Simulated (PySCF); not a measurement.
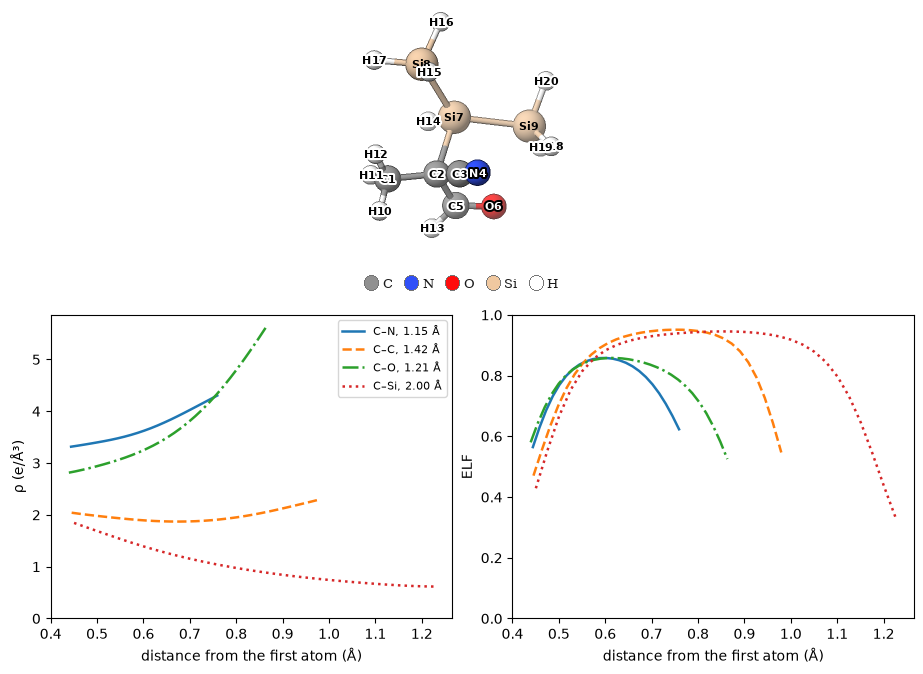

Figure 1: C$_{4}$H$_{11}$NOSi$_{3}$. Total electron density and electron localisation function along straight lines between neighbouring atoms. The curves leave out the atomic cores. The structure is drawn too.

Geometry: GFN2-xTB.

Theory: PySCF, PBE0/pcSseg-1, SCF density, gas phase, non-relativistic.

```xyz
20

C    -2.1408    0.4359   -0.4816
C    -1.0106   -0.2620    0.2625
C    -0.8138    0.2962    1.5583
N    -0.6450    0.7731    2.5863
C    -1.1361   -1.7238    0.3182
O    -0.3287   -2.4696    0.8277
Si    0.7813   -0.0610   -0.6063
Si    1.0319    2.2371   -0.8806
Si    2.1565   -1.4568    0.6696
H    -3.1022    0.2491   -0.0017
H    -2.1889    0.0746   -1.5072
H    -1.9765    1.5116   -0.5018
H    -2.0175   -2.1333   -0.2099
H     0.4324   -0.6475   -1.9267
H     0.7027    2.9866    0.3326
H     2.4275    2.4997   -1.2320
H     0.2162    2.8118   -1.9585
H     1.9020   -1.3232    2.0986
H     2.1868   -2.8480    0.2308
H     3.5176   -0.9397    0.4187
```

Question: What kind of bonding do the profiles show?

Answer: C–N (1.15 Å): ρ is about 3.5 e/Å³ halfway; the ELF peaks at about 0.85 between the atoms; a short, multiple covalent bond.
C–C (1.42 Å): ρ is about 1.9 e/Å³ halfway; the ELF peaks at about 0.95 between the atoms (a covalent bond).
C–O (1.21 Å): the density is about 3.3 e/Å³ at the midpoint; the ELF peaks at about 0.85 between the atoms (a multiple bond).
C–Si (2.00 Å): ρ is about 0.74 e/Å³ halfway; the ELF peaks at about 0.95 between the atoms; a shared electron pair.

Time and hardware: the PBE0/pcSseg-1 NMR shielding run behind this (20 atoms in its input) took 1.7 min of wall time on one thread of Intel Xeon at 2.7 GHz, with a peak memory of 1 GiB. The host was shared with other jobs, which can slow a run.
